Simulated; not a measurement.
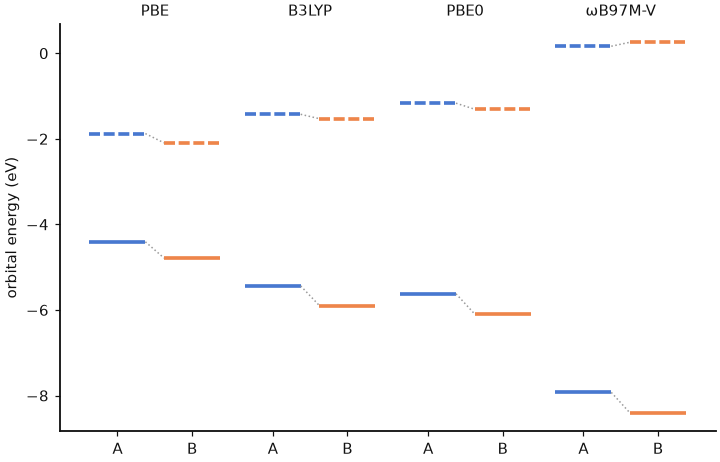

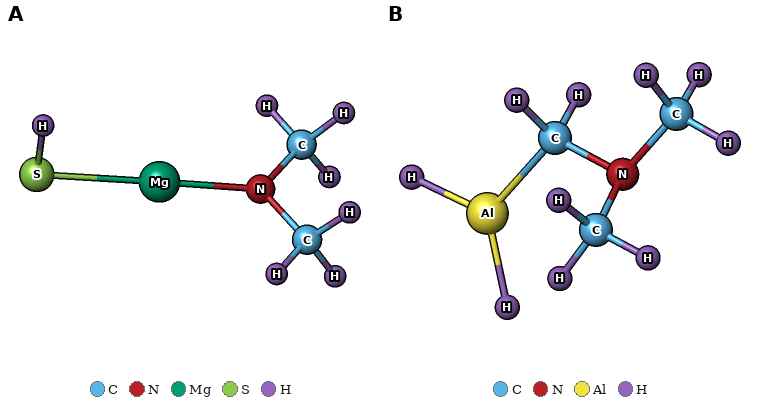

One change: A, C₂H₇MgNS (SMILES C[N](C)[Mg][SH]), becomes B, C₃H₁₀AlN (SMILES CN(C)[CH2][AlH2]). MgHS (bound through Mg) on N is replaced by CH₄Al (bound through C). HOMO (solid) and LUMO (dashed) computed in def2-TZVPP at PBE0-D4/def2-TZVP geometries, both minima by their frequencies, gas phase. Empty levels above zero depend strongly on the basis.

What does the change do to HOMO and LUMO?

Answer. PBE: the HOMO falls by 0.38 eV, the LUMO falls by 0.22 eV, and the separation goes from 2.53 to 2.69 eV. B3LYP: the HOMO falls by 0.46 eV, the LUMO falls by 0.10 eV, and the separation goes from 4.01 to 4.37 eV. PBE0: the HOMO falls by 0.47 eV, the LUMO falls by 0.14 eV, and the separation goes from 4.45 to 4.79 eV. ωB97M-V: the HOMO falls by 0.48 eV, the LUMO rises by 0.09 eV, and the separation goes from 8.09 to 8.66 eV.

Do the functionals agree on the effect?

Answer. Not on every direction; the HOMO shift lies between −0.48 and −0.38 eV and the LUMO shift between −0.22 and 0.09 eV, while the separations themselves differ by up to 6.0 eV between functionals.

Known limits of this run: one conformer of each flexible molecule.
